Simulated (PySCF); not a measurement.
# C₅H₁₅AlO: what the fields show

```xyz
22

C    -1.3071   -1.1633   -0.5162
C    -1.1263    0.3057   -0.1594
C    -2.3800    0.9057    0.4661
C     0.0477    0.5341    0.7777
O     1.2848    0.0447    0.2377
C     1.8568   -1.0917    0.8653
Al    2.0628    0.8115   -1.4250
H    -2.1647   -1.2938   -1.1928
H    -0.4219   -1.5618   -1.0336
H    -1.4981   -1.7740    0.3828
H    -0.9049    0.8620   -1.0882
H    -3.2382    0.8065   -0.2144
H    -2.6421    0.3925    1.4065
H    -2.2529    1.9765    0.6887
H    -0.1163    0.0330    1.7459
H     0.1906    1.6095    0.9632
H     2.0460   -0.8790    1.9289
H     1.1953   -1.9654    0.7665
H     2.8120   -1.2891    0.3626
H     3.6150    0.5926   -1.0789
H     1.4412    2.2874   -1.3046
H     1.4428   -0.1481   -2.5555
```

Geometry: PBE0-D3(BJ)/def2-SVP.

The calculation used PBE0/pcSseg-1, SCF density, gas phase, non-relativistic in PySCF.

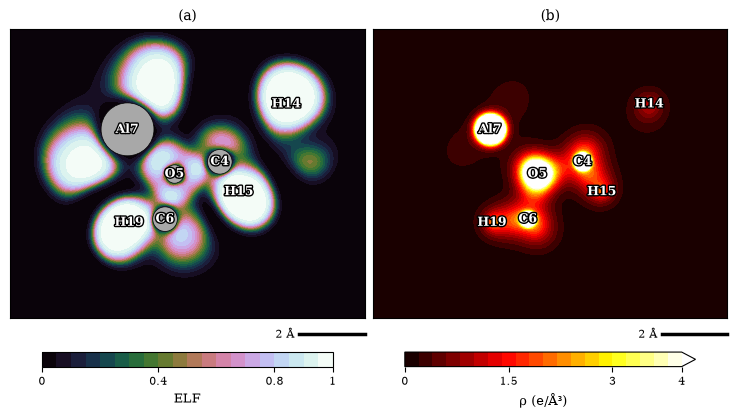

Figure 1. (a) electron localisation function; (b) electron density on the plane of atoms C4, O5 and Al7. Grey discs cover the atomic cores in the ELF map.

**What does the map show?**

The plane passes through C, O, Al and H nuclei.
C–O (1.42 Å): ρ is about 2 e/Å³ halfway, with its minimum of 1.7 e/Å³ about 0.5 Å from C; the ELF peaks at about 0.90 between the atoms (a polar covalent bond).
Al–O (1.99 Å): ρ is about 0.41 e/Å³ halfway; the ELF peaks at about 0.90 in the valence shell of O, 0.6 Å from its nucleus, and is about 0.45 at the midpoint.
C–H (1.10 Å): ρ at the midpoint is about 2 e/Å³; the ELF climbs to about 1 towards the hydrogen, as it does in any bond to H (a covalent bond by its length).

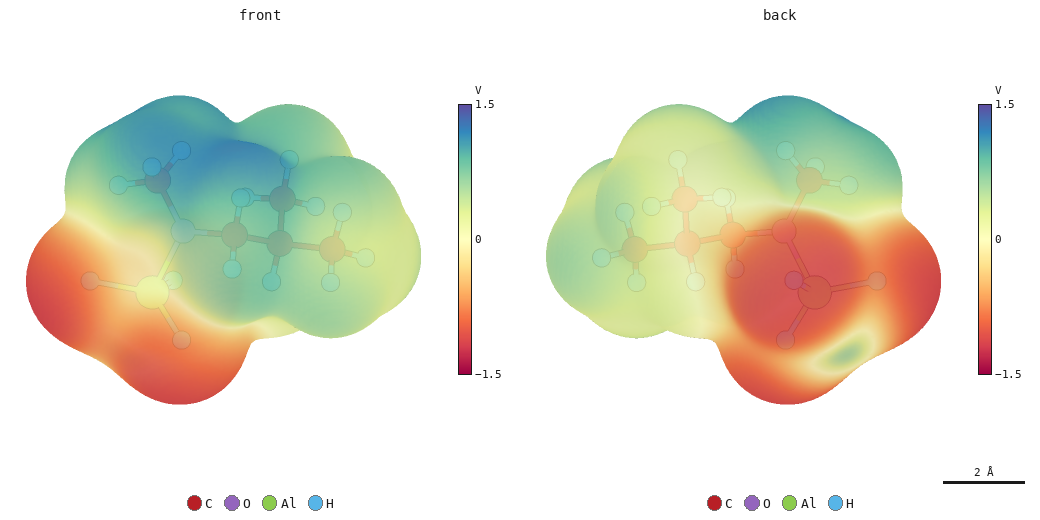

Figure 2. The electrostatic potential painted on the density surface at 0.001 e/bohr³, seen from the front and from behind; the colour scale runs from red (negative) to blue (positive).

**Describe the electrostatic potential map.**

The most negative region (about −1.1 V) lies over H20, H21 and H22, the most positive (about +1.2 V) over H15 and H17.

Run time: the PBE0/pcSseg-1 NMR shielding run behind this (22 atoms in its input) took 47 s of wall time on one thread of Arm Neoverse V1, with a peak memory of 0.94 GiB. The host was shared with other jobs, which can slow a run.
